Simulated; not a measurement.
**Photoemission of amorphous Ga2O3**

Wanted: XPS lines and valence band of amorphous Ga2O3, from a random start taken through short hot and cool dynamics.

Main program and level: unnamed code; DFT, PBE, plane-wave PAW, scalar-relativistic; PAW set soft_1.

## Step 1: The structure

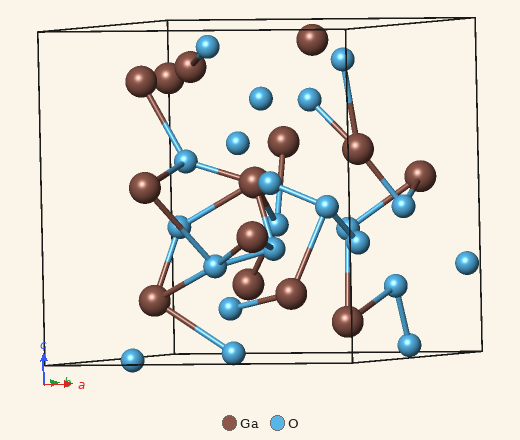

The starting structure, seen slightly off an axis (gallium brown, oxygen blue). Bonds to atoms that aren't drawn are left out.

The cell holds 35 atoms: 14 Ga and 21 O. Its edges and angles: a = 7.436 Å, b = 7.436 Å, c = 7.436 Å, α = 90.0°, β = 90.0°, γ = 90.0°. How the cell was made: glass; density 5.3 g/cm³; hottest run set to 3000 K; random start, relaxed, three short dynamics runs, relaxed.

## Step 2: Relaxing the atoms

Random starting positions are first pushed apart, with loose settings.

File input.yaml:

```yaml
crystal:
  lattice:
    - [7.4356147782, 0.0, 0.0]
    - [0.0, 7.4356147782, 0.0]
    - [0.0, 0.0, 7.4356147782]
  atoms:
    - { symbol: Ga, position: [0.5381643515, 0.3432708698, 0.3690672398] }
    - { symbol: Ga, position: [0.3744967656, 0.9874449902, 0.6327562726] }
    - { symbol: Ga, position: [0.0088958055, 0.9787675622, 0.8270030258] }
    - { symbol: Ga, position: [0.7852109593, 0.048083487, 0.2074392662] }
    - { symbol: Ga, position: [0.8498656311, 0.4324948117, 0.6274679337] }
    - { symbol: Ga, position: [0.7594665768, 0.5398572043, 0.1068800786] }
    - { symbol: Ga, position: [0.3618555214, 0.3120410174, 0.8812891944] }
    - { symbol: Ga, position: [0.9092304262, 0.7674444127, 0.5336816651] }
    - { symbol: Ga, position: [0.2629831049, 0.9573361407, 0.2082181025] }
    - { symbol: Ga, position: [0.1180704, 0.5764275422, 0.1735773013] }
    - { symbol: Ga, position: [0.0739616369, 0.6133901841, 0.8291936658] }
    - { symbol: Ga, position: [0.416883757, 0.6568363265, 0.5223884033] }
    - { symbol: Ga, position: [0.5456419842, 0.8195796623, 0.943411085] }
    - { symbol: Ga, position: [0.2195369149, 0.2792760325, 0.5213040527] }
    - { symbol: O, position: [0.5497394013, 0.2194148824, 0.6544743542] }
    - { symbol: O, position: [0.8716118911, 0.1322361577, 0.4645594233] }
    - { symbol: O, position: [0.9931496375, 0.9144661116, 0.2676680964] }
    - { symbol: O, position: [0.1955517215, 0.2130399621, 0.0068263844] }
    - { symbol: O, position: [0.8138174697, 0.8822092051, 0.02441817] }
    - { symbol: O, position: [0.9036978081, 0.2912330068, 0.3514118166] }
    - { symbol: O, position: [0.6870289987, 0.0790013204, 0.7920075439] }
    - { symbol: O, position: [0.4943669447, 0.6090025712, 0.3246080245] }
    - { symbol: O, position: [0.9603682565, 0.5119039787, 0.4523397903] }
    - { symbol: O, position: [0.5083907983, 0.1006028801, 0.9480273318] }
    - { symbol: O, position: [0.56926563, 0.0891972858, 0.1631076419] }
    - { symbol: O, position: [0.6925297391, 0.1228844905, 0.5371980883] }
    - { symbol: O, position: [0.7325764859, 0.6210272173, 0.3830177322] }
    - { symbol: O, position: [0.3538136783, 0.4888608969, 0.2777811764] }
    - { symbol: O, position: [0.2111461249, 0.6186704034, 0.5886140004] }
    - { symbol: O, position: [0.1751652887, 0.6428957366, 0.3911970139] }
    - { symbol: O, position: [0.6874295554, 0.4529252011, 0.7758461641] }
    - { symbol: O, position: [0.3565653264, 0.6101496054, 0.0128713157] }
    - { symbol: O, position: [0.804464362, 0.808528638, 0.2045988788] }
    - { symbol: O, position: [0.829633619, 0.376789991, 0.89782272] }
    - { symbol: O, position: [0.4032342631, 0.8535696098, 0.3892438127] }
kpoints:
  mp_grid: { grid: [1, 1, 1] }
scf:
  occupations: { method: fermi_dirac, width: 0.1 }
  n_extra_bands: 23
hamiltonian:
  xc: pbe
  pseudopotentials: { kind: paw, paw: { folder: soft_1 } }
output:
  forces: true
basis:
  ecutwfc: 320
relax:
  f_tol: 0.2
  max_steps: 25
```

The run is started by

```
> dft run input.yaml --threads 8 --pin off --max-ram 23552MiB --backend cpu --events-out ev --progress --plain --runs-dir out
```

Numbers of over 12 decimals in the logs are rounded to 6 here.

The program printed:

```text
Warning: basis.ecutwfc = 320 eV is below the records' recommended 420 eV, and the density's cutoff is lower with it unless basis.ecutrho_ratio is high enough to keep the records' density cutoff: compare with a run at a higher cutoff
scf.n_extra_bands = 23 over 154 filled bands (N_el = 308.0): the run solves 177 bands
Engine: dft, aarch64-unknown-linux-gnu
Pseudopotentials: kind: paw
Pseudopotential: Ga, paw, valence charge 13, recommended cutoff 420 eV (normal), soft_1/Ga.paw
Pseudopotential: O, paw, valence charge 6, recommended cutoff 420 eV (normal), soft_1/O.paw
Functional definition: PBE
  parameter kappa = 0.804
  parameter beta = 0.066725
  exchange = pbe_x(kappa = kappa, mu = beta*pi^2/3)
  correlation = pbe_c(beta = beta)
Crystal: 35 atoms, lattice volume = 411.103 Å³
Basis set: ecut = 320 eV, 5377 PW (Γ), exchange–correlation on 90×90×90 points (8 copies of the dense FFT grid, shifted against one another)
Bands: 177, of which v1, the nominal top of the filled ones, is band 154 counted from 1 (153 counted from 0)
Symmetry: 1 space group operations
Space group: P1 (ITA 1), of the structure as read, at distance tolerance 7.4e-5 Å
k-points: 1
Non-local potential: Ga, projectors of the file, l = 0: 2, l = 1: 2, l = 2: 3, l = 3: 1
Non-local potential: O, projectors of the file, l = 0: 2, l = 1: 2, l = 2: 1
PAW form: soft (Blöchl's): semilocal exchange-correlation on the pseudo side does not see the compensation charge
PAW one-centre angular grid: Ga, 590 points (default); XC on 64 Gauss nodes
PAW one-centre angular grid: O, 110 points (default); XC on 64 Gauss nodes
Initial density: superposition of atomic densities (chi_scale 0.1, normalization cell, long waves 32 % of neutral atoms (reshape's long-wave potential 1.32 eV rms, cloud 1.88 Å wide))
Initial wavefunctions: pseudopotential atomic-orbital guess
Functional: x = pbe(κ = 0.804, μ = 0.219515), c = pbe(β = 0.066725)
SCF iter   1: F=—  HF=-64851.320611 eV  |F-HF|=—  |Δ(HF+E_count)|=         —  Δρ=1.92e-1  dr2=3.71e2  ethr=3.10e-3  ⟨swp⟩=6.0  Hψ=613  notcnv=0
preconditioner: auto → Kerker (q_TF=auto, 2.600 Å⁻¹)  [metal: Δε(μ)=0.199 eV  Ē_g=15.442 eV  σ=0.100 eV  W_gap=0.45  n_scr=122 (ndim 8)  ℏωp=32.1 eV  f_vac=0.006  D(μ)=11.01/eV (n_scr^D=80)]
SCF iter   2: F=—  HF=-64819.840559 eV  |F-HF|=—  |Δ(HF+E_count)|=    3.15e1  Δρ=8.62e-2  dr2=9.40e1  ethr=3.10e-3  ⟨swp⟩=3.0  Hψ=396  notcnv=0  defer=1
SCF iter   3: F=—  HF=-64807.659310 eV  |F-HF|=—  |Δ(HF+E_count)|=    1.22e1  Δρ=3.74e-2  dr2=1.30e1  ethr=3.10e-3  ⟨swp⟩=4.0  Hψ=571  notcnv=0  defer=3
SCF iter   4: F=—  HF=-64805.454017 eV  |F-HF|=—  |Δ(HF+E_count)|=    2.21e0  Δρ=2.13e-2  dr2=3.23e0  ethr=3.10e-3  ⟨swp⟩=4.0  Hψ=344  notcnv=0  defer=3
[...]
relax step   5: F+E_penalty+E_count = -64834.57588200 eV  Δ(F+E_penalty+E_count) = -4.211e0 eV  max|allowed force component| = 2.254e0 eV/Å  Δτ_max = 0.1948 Å  (8 SCF iters, dr2 threshold 1.00e-4 eV, accepted)
relax step  10: F+E_penalty+E_count = -64852.29776316 eV  Δ(F+E_penalty+E_count) = -2.845e0 eV  max|allowed force component| = 1.550e0 eV/Å  Δτ_max = 0.1930 Å  (10 SCF iters, dr2 threshold 1.00e-4 eV, accepted)
relax step  15: F+E_penalty+E_count = -64861.21259916 eV  Δ(F+E_penalty+E_count) = -1.346e0 eV  max|allowed force component| = 1.380e0 eV/Å  Δτ_max = 0.1951 Å  (9 SCF iters, dr2 threshold 1.00e-4 eV, accepted)
relax step  20: F+E_penalty+E_count = -64867.33834667 eV  Δ(F+E_penalty+E_count) = -1.067e0 eV  max|allowed force component| = 8.056e-1 eV/Å  Δτ_max = 0.1951 Å  (8 SCF iters, dr2 threshold 1.00e-4 eV, accepted)
relax step  25: F+E_penalty+E_count = -64869.89936826 eV  Δ(F+E_penalty+E_count) = -3.327e-1 eV  max|allowed force component| = 4.779e-1 eV/Å  Δτ_max = 0.2000 Å  (11 SCF iters, accepted)
Step failed. What follows is not a result of the run: it is the report of the last solve that finished, which converged after 11 SCF iterations.
Free energy (F): -64869.899368 eV
Harris-Foulkes:  -64869.899368 eV  (|F-HF|=7.19e-9)
Internal energy: -64869.899164 eV  (E = F + TS)
E sigma→0 (E₀):  -64869.899266 eV
Entropy (-TS):   -0.000205 eV (-0.006 meV/atom)
Fermi energy:    8.463615 eV
--- Per-component energies (eV) ---
  E_band       = -810.084411
  E_kinetic    = 5132.614960
  E_local      = -27916.283316  (includes V_loc(G=0)·N_el)
  E_nonlocal   = -161.667702
  E_hartree    = 15801.689209
  E_xc         = -2378.081357
  E_vxc        = -2690.042136  (∫ρ·V_xc dr)
  E_paw        = -31389.855273  (= ΣΔE_a)
  E_vpaw       = -6778.145285  (= ΣTr[D̂ρ^β])
  E_aug_tail   = 0.062464  (compensation charges beyond the density's cutoff)
  E_ewald      = -23958.378150
  E_smearing   = -0.000205  (= −TS)
  E_closure    = 0.000000  (closes the sum)
  Σ components = -64869.899368   (vs F -64869.899368, Δ=0.00e0)
--- Forces (eV/Å), atoms counted from 1 ---
  atom   1  Ga     0.02745588     0.04828679     0.47785643
  atom   2  Ga    -0.22182419    -0.18180831    -0.04611471
  atom   3  Ga     0.01851003     0.03124839    -0.25718688
  atom   4  Ga    -0.29242747     0.26080162     0.24532895
  atom   5  Ga    -0.21179852     0.22269202     0.08866553
  atom   6  Ga    -0.11059244    -0.15716735     0.00902940
  atom   7  Ga    -0.10993465     0.10174388    -0.01628425
  atom   8  Ga    -0.16702169    -0.13284119    -0.02681755
[...]
atom  32  O      0.01763568    -0.09189418    -0.05049854
  atom  33  O      0.00863619     0.06947967     0.06245642
  atom  34  O      0.18022193     0.07694787    -0.19438924
  atom  35  O     -0.02529055    -0.06671702    -0.02138970
  max |Σ_I F_I| component: 1.48e-4 eV/Å
--- Band table (eV) ---
  k-point 0: bands = [... 150 lower, 6.9380, 6.9906, 7.1681, 7.4576, 9.4625, 10.3996, 10.5171, 10.8527, ... 19 higher]
End of that report.
Error: geometry relaxation did not converge after 25 steps: max|allowed force component| = 4.78e-1 eV/Å (threshold 2.0e-1). Raise `relax.max_steps` over both its present limit and 25, loosen `relax.f_tol`, or start from a geometry closer to equilibrium. Where this run's directory can be resumed (`checkpoint.write`), a resume goes on for up to `relax.max_steps` more
```

Elapsed: 37 s, on 8 threads of Arm Neoverse V2, shared host; peak memory 0.47 GiB.

The run stopped without converging, so none of its numbers is a property of the system.

The program's message: “Error: geometry relaxation did not converge after 25 steps: max|allowed force component| = 4.78e-1 eV/Å (threshold 2.0e-1). Raise `relax.max_steps` over both its present limit and 25, loosen `relax.f_ …”

(Continued in part 2 of 7.)

[Logs are printed without paths, hosts, clocks, repeated set-up lines and the standing remarks that a program may print on its own settings, such as how far it seeks lower states.]

[Hosts, paths, dates, database ids (printed as entryN), source tags and the programs' standing remarks are cut or masked in the printed files.]

[Maps of the electrostatic potential energy from the program leave out the sawtooth potential of an applied field or a dipole correction, so their vacuum need not be flat; work functions include it.]
